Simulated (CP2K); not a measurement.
# BLYP-D3(BJ)/DZVP-MOLOPT-SR-GTH (core potential) run of GaSiH3F2 (SMILES [F][Ga]([F])[SiH3])

Aim: the vertical singlet–triplet gap of GaSiH3F2 at BLYP-D3(BJ)/DZVP-MOLOPT-SR-GTH (core potential), from 2 runs. 

The calculation is run with CP2K 2026.2.

2 further runs of the same task are left out: 1 that didn't finish, 1 set aside as unsound or not needed. Runs told in other sessions of the task aren't counted.

**1. Starting point**

The species is GaSiH3F2 (7 atoms), meant as a singlet with charge 0. As SMILES, `[F][Ga]([F])[SiH3]`. The coordinates come from a PBE0-D4/def2-TZVP relaxation.

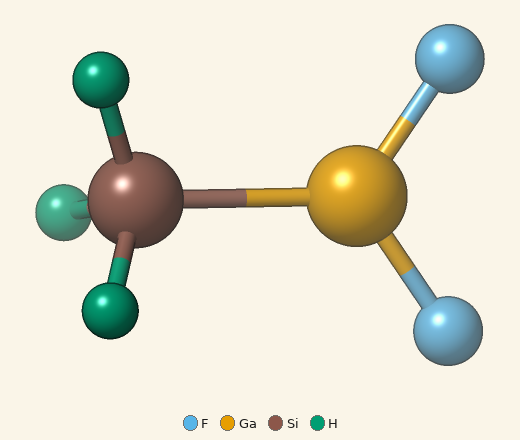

Viewed from a chosen angle; fluorine blue, gallium amber, silicon brown, hydrogen teal.

**2. A single-point energy at BLYP-D3(BJ)/DZVP-MOLOPT-SR-GTH (core potential)**

qs.inp

```
&GLOBAL
  PROJECT qs
  RUN_TYPE ENERGY
  PRINT_LEVEL MEDIUM
&END GLOBAL

&FORCE_EVAL
  METHOD QUICKSTEP
  &DFT
    BASIS_SET_FILE_NAME BASIS_MOLOPT
    POTENTIAL_FILE_NAME GTH_POTENTIALS
    CHARGE 0
    MULTIPLICITY 1
    &QS
      METHOD GPW
      EPS_DEFAULT 1.0E-10
    &END QS
    &MGRID
      CUTOFF 400
      REL_CUTOFF 50
      NGRIDS 4
    &END MGRID
    &POISSON
      PERIODIC NONE
      POISSON_SOLVER MULTIPOLE
    &END POISSON
    &SCF
      SCF_GUESS ATOMIC
      EPS_SCF 1.0E-06
      MAX_SCF 40
      &OT ON
        MINIMIZER DIIS
        PRECONDITIONER FULL_ALL
      &END OT
      &OUTER_SCF
        EPS_SCF 1.0E-06
        MAX_SCF 10
      &END OUTER_SCF
    &END SCF
    &XC
      &XC_FUNCTIONAL BLYP
      &END XC_FUNCTIONAL
      &VDW_POTENTIAL
        POTENTIAL_TYPE PAIR_POTENTIAL
        &PAIR_POTENTIAL
          TYPE DFTD3(BJ)
          PARAMETER_FILE_NAME dftd3.dat
          REFERENCE_FUNCTIONAL BLYP
          R_CUTOFF 15
        &END PAIR_POTENTIAL
      &END VDW_POTENTIAL
    &END XC
    &PRINT
      &MOMENTS
        PERIODIC F
        REFERENCE COM
        MAX_MOMENT 1
      &END MOMENTS
      &MO_CUBES
        NLUMO 3
        NHOMO -1
        WRITE_CUBE F
      &END MO_CUBES
      &HIRSHFELD OFF
      &END HIRSHFELD
    &END PRINT
  &END DFT
  &SUBSYS
    &CELL
      ABC [angstrom] 11 10.3 10.4
      PERIODIC NONE
    &END CELL
    &COORD
      F      0.337700    -1.716900     2.042000
      Ga     0.749800    -0.872200     0.566000
      F      2.304600    -1.409500    -0.029300
      Si    -0.636100     0.761900    -0.486900
      H      0.191200     1.594100    -1.392900
      H     -1.267600     1.599600     0.561500
      H     -1.679500     0.043100    -1.260400
    &END COORD
    &TOPOLOGY
      &CENTER_COORDINATES
      &END CENTER_COORDINATES
    &END TOPOLOGY
    &KIND F
      BASIS_SET DZVP-MOLOPT-SR-GTH-q7
      POTENTIAL GTH-BLYP-q7
    &END KIND
    &KIND Ga
      BASIS_SET DZVP-MOLOPT-SR-GTH-q13
      POTENTIAL GTH-BLYP-q13
    &END KIND
    &KIND Si
      BASIS_SET DZVP-MOLOPT-SR-GTH-q4
      POTENTIAL GTH-BLYP-q4
    &END KIND
    &KIND H
      BASIS_SET DZVP-MOLOPT-SR-GTH-q1
      POTENTIAL GTH-BLYP-q1
    &END KIND
  &END SUBSYS
&END FORCE_EVAL
```

The run is started by

```console
$ OMP_NUM_THREADS=1 cp2k.psmp -i qs.inp -o qs.out
```

The program printed:

```text
CP2K| version string:                                       CP2K version 2026.2
[...]
 GLOBAL| Method name                                                        CP2K
[...]
 GLOBAL| Run type                                                         ENERGY
[...]
 DFT| Spin restricted Kohn-Sham (RKS) calculation                            RKS
 DFT| Multiplicity                                                             1
[...]
 DFT| Charge                                                                   0
[...]
 FUNCTIONAL| BECKE88:
 FUNCTIONAL| LYP:
[...]
 QS| Method:                                                                 GPW
[...]
 QS| Density cutoff [a.u.]:                                                200.0
[...]
 QS| Relative density cutoff [a.u.]:                                        25.0
[...]
                             - Atoms:                                          7
[...]
                             - Spherical basis functions:                     79
[...]
 Number of electrons:                                                         34
[...]
     1 OT DIIS     0.15E+00    1.7     0.23438617      -125.8162156615 -1.26E+02
[...]
    13 OT DIIS     0.15E+00    1.8     0.00000059      -128.6082248562 -7.82E-11
  *** SCF run converged in    13 steps ***
[...]
  Overlap energy of the core charge distribution:               0.00000006284699
  Self energy of the core charge distribution:               -241.06350201181323
  Core Hamiltonian energy:                                     69.31993236660074
  Hartree energy:                                              64.85578686661567
  Exchange-correlation energy:                                -21.71126097246317
  Dispersion energy:                                           -0.00918116802032
  Total energy:                                              -128.60822485623331
[...]
                     Mulliken Population Analysis
 #  Atom  Element  Kind  Atomic population                           Net charge
       1     F        1          7.365110                             -0.365110
       2     Ga       2         12.295410                              0.704590
       3     F        1          7.365668                             -0.365668
       4     Si       3          4.104397                             -0.104397
       5     H        4          0.955842                              0.044158
       6     H        4          0.955930                              0.044070
       7     H        4          0.957643                              0.042357
 # Total charge                             34.000000                  0.000000
[...]
  Dipole moment [Debye]
    X= -0.2202377E+01 Y=  0.2687017E+01 Z= -0.1707178E+01  Total=      3.8710442
[...]
 HOMO - LUMO gap [eV] :    5.290757
 ENERGY| Total FORCE_EVAL ( QS ) energy [hartree]           -128.608224856233306
[...]
```

Run time: 1.8 min. Hardware: 1 thread of Intel Xeon 6975P-C (Granite Rapids), shared host; peak memory 0.94 GiB.

**3. The triplet**

molecule.xyz

```xyz
7

F      0.337700    -1.716900     2.042000
Ga     0.749800    -0.872200     0.566000
F      2.304600    -1.409500    -0.029300
Si    -0.636100     0.761900    -0.486900
H      0.191200     1.594100    -1.392900
H     -1.267600     1.599600     0.561500
H     -1.679500     0.043100    -1.260400
```

calc.inp

```
&GLOBAL
    PROJECT calc
    RUN_TYPE ENERGY
    PRINT_LEVEL MEDIUM
&END GLOBAL

&FORCE_EVAL
    METHOD Quickstep
    &DFT
        BASIS_SET_FILE_NAME BASIS_MOLOPT
        POTENTIAL_FILE_NAME GTH_POTENTIALS
        MULTIPLICITY 3
        UKS T
        &QS
            METHOD GPW
            EPS_DEFAULT 1.0E-10
        &END QS
        &MGRID
            CUTOFF 400
            REL_CUTOFF 50
            NGRIDS 4
        &END MGRID
        &POISSON
            PERIODIC NONE
            POISSON_SOLVER MULTIPOLE
        &END POISSON
        &SCF
            SCF_GUESS ATOMIC
            EPS_SCF 1.0E-06
            MAX_SCF 40
            &OT
                MINIMIZER DIIS
                PRECONDITIONER FULL_ALL
            &END OT
            &OUTER_SCF
                EPS_SCF 1.0E-06
                MAX_SCF 5
            &END OUTER_SCF
        &END SCF
        &XC
            &XC_FUNCTIONAL BLYP
            &END XC_FUNCTIONAL
            &VDW_POTENTIAL
                POTENTIAL_TYPE PAIR_POTENTIAL
                &PAIR_POTENTIAL
                    TYPE DFTD3(BJ)
                    PARAMETER_FILE_NAME dftd3.dat
                    REFERENCE_FUNCTIONAL BLYP
                    R_CUTOFF 15
                &END PAIR_POTENTIAL
            &END VDW_POTENTIAL
        &END XC
        &PRINT
            &MOMENTS
                PERIODIC F
                REFERENCE COM
                MAX_MOMENT 1
            &END MOMENTS
            &MO_CUBES
                NLUMO 5
                NHOMO -1
                WRITE_CUBE F
            &END MO_CUBES
            &HIRSHFELD OFF
            &END HIRSHFELD
        &END PRINT
    &END DFT
    &SUBSYS
        &CELL
            ABC 11 10.3 10.4
            PERIODIC NONE
        &END CELL
        &TOPOLOGY
            COORD_FILE_NAME molecule.xyz
            COORD_FILE_FORMAT XYZ
            &CENTER_COORDINATES
            &END CENTER_COORDINATES
        &END TOPOLOGY
        &KIND F
            BASIS_SET DZVP-MOLOPT-SR-GTH-q7
            POTENTIAL GTH-BLYP-q7
        &END KIND
        &KIND Ga
            BASIS_SET DZVP-MOLOPT-SR-GTH-q13
            POTENTIAL GTH-BLYP-q13
        &END KIND
        &KIND Si
            BASIS_SET DZVP-MOLOPT-SR-GTH-q4
            POTENTIAL GTH-BLYP-q4
        &END KIND
        &KIND H
            BASIS_SET DZVP-MOLOPT-SR-GTH-q1
            POTENTIAL GTH-BLYP-q1
        &END KIND
    &END SUBSYS
&END FORCE_EVAL
```

The run is started by

```console
$ OMP_NUM_THREADS=1 cp2k.psmp calc.inp > calc.out
```

The program printed, cut to the lines that bear on the results:

```text
CP2K| version string:                                       CP2K version 2026.2
[...]
 GLOBAL| Method name                                                        CP2K
[...]
 GLOBAL| Run type                                                         ENERGY
[...]
 DFT| Spin unrestricted (spin-polarized) Kohn-Sham calculation               UKS
 DFT| Multiplicity                                                             3
[...]
 DFT| Charge                                                                   0
[...]
 FUNCTIONAL| BECKE88:
 FUNCTIONAL| LYP:
[...]
 QS| Method:                                                                 GPW
[...]
 QS| Density cutoff [a.u.]:                                                200.0
[...]
 QS| Relative density cutoff [a.u.]:                                        25.0
[...]
                             - Atoms:                                          7
[...]
                             - Spherical basis functions:                     79
[...]
 Number of electrons:                                                         18
[...]
     1 OT DIIS     0.15E+00    3.4     0.11842086      -125.8681976595 -1.26E+02
[...]
    39 OT DIIS     0.15E+00    3.8     0.00000099      -128.4221634272 -3.45E-09
  *** SCF run converged in    39 steps ***
[...]
  Overlap energy of the core charge distribution:               0.00000006284699
  Self energy of the core charge distribution:               -241.06350201181323
  Core Hamiltonian energy:                                     69.30161425833055
  Hartree energy:                                              64.99437407316468
  Exchange-correlation energy:                                -21.64546864167884
  Dispersion energy:                                           -0.00918116802032
  Total energy:                                              -128.42216342717018
[...]
                     Mulliken Population Analysis
 #  Atom  Element  Kind  Atomic population (alpha,beta) Net charge  Spin moment
       1     F        1         3.733985     3.556989    -0.290974     0.176996
       2     Ga       2         6.759781     5.829855     0.410364     0.929926
       3     F        1         3.735941     3.554907    -0.290848     0.181034
[...]
  Dipole moment [Debye]
    X= -0.2622889E+01 Y=  0.2917464E+01 Z= -0.1967466E+01  Total=      4.3888570
[...]
 HOMO - LUMO gap [eV] :    1.297801
 ENERGY| Total FORCE_EVAL ( QS ) energy [hartree]           -128.422163427170176
[...]
```

Wall time 5 min (1 thread of Intel Xeon 6975P-C (Granite Rapids), shared host); peak memory 1.2 GiB.

**4. Summary of results**

Level: BLYP-D3(BJ)/DZVP-MOLOPT-SR-GTH (core potential).

| quantity | value |
| --- | --- |
| singlet: total energy | -128.60822 Eh |
| singlet: dipole moment | 3.87 D |
| singlet: HOMO energy | -7.70 eV |
| singlet: LUMO energy | -2.41 eV |
| singlet: HOMO–LUMO gap | 5.29 eV |
| singlet: dispersion energy | -24.11 kJ/mol |
| triplet: total energy | -128.42216 Eh |
| triplet: dipole moment | 4.39 D |
| triplet: HOMO energy (highest over α and β) | -2.90 eV |
| triplet: dispersion energy | -24.11 kJ/mol |
| triplet: ⟨S²⟩ | 2.003 |
| vertical energy of the triplet above the singlet | 5.063 eV |

In words: At this shape the triplet lies 5.06 eV (489 kJ/mol) above the singlet.
